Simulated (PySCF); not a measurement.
Input

```
{"job": {"kind": "sp", "xc": "PBE", "basis": "ma-def2-SVP", "d3": "d3bj", "grid": 2}, "charge": 0, "multiplicity": 1}
Fe     0.000321     0.001711     0.000374
C      1.211434    -0.000304     1.638148
C      0.376095     1.155187     1.635854
C     -0.980919     0.717968     1.634323
C     -0.984428    -0.707779     1.635260
C      0.370408    -1.151654     1.637345
C      1.212814     0.001082    -1.637397
C      0.374985     1.154611    -1.636754
C     -0.980939     0.714428    -1.636074
C     -0.981281    -0.711200    -1.635850
C      0.374426    -1.152037    -1.636375
H      2.300191    -0.003008     1.619510
H      0.715138     2.189793     1.615236
H     -1.860150     1.359983     1.611914
H     -1.866789    -1.345515     1.613711
H      0.704361    -2.187940     1.618152
H      2.301558     0.000811    -1.617774
H      0.711723     2.189982    -1.616711
H     -1.861608     1.354517    -1.614996
H     -1.862252    -1.350867    -1.614579
H      0.710647    -2.187569    -1.616088
```

Run with:

```sh
OMP_NUM_THREADS=1 python redox_run.py task.json out
```

Geometry: PBE0-D3(BJ)/def2-SVP.

Level of theory: DFT single point, gas phase, functional PBE (PySCF).

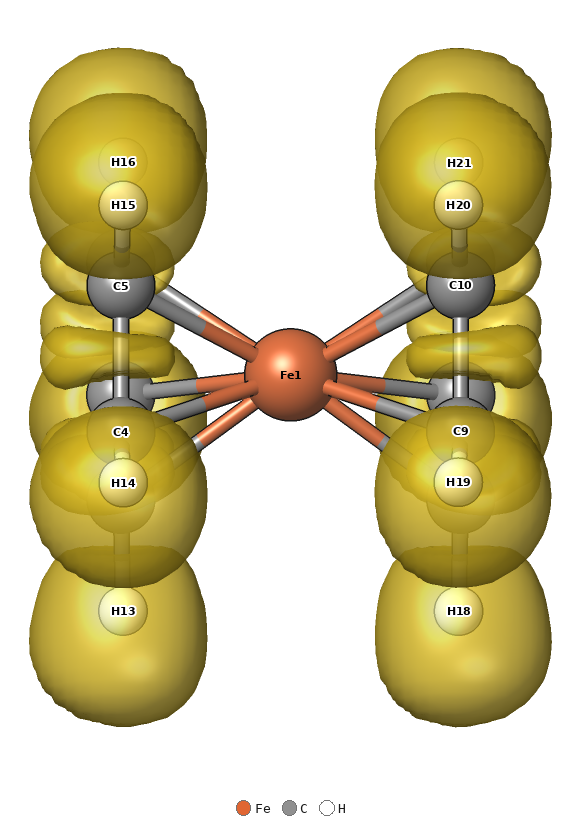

C₁₀H₁₀Fe (ferrocene). Isosurface of the ELF at 0.8 (yellow), seen from one side. Core shells and regions of very low density are left out.

Where are the electrons localised?

The ELF exceeds this value in ten regions between bonded C–C atoms (shared pairs) and ten regions around hydrogen nuclei.

Values along some short contacts:
C–C (1.43 Å): the ELF peaks at about 0.95 between the atoms; localised, covalent bonding. C–Fe (2.04 Å): the ELF peaks at about 0.65 in the valence shell of C, 0.7 Å from its nucleus, and is about 0.20 at the midpoint.

The PySCF run behind this (21 atoms in its input) took 90 s of wall time on one thread of Intel Xeon 6975P-C, with a peak memory of 0.71 GiB. The host was shared with other jobs, which can slow a run.
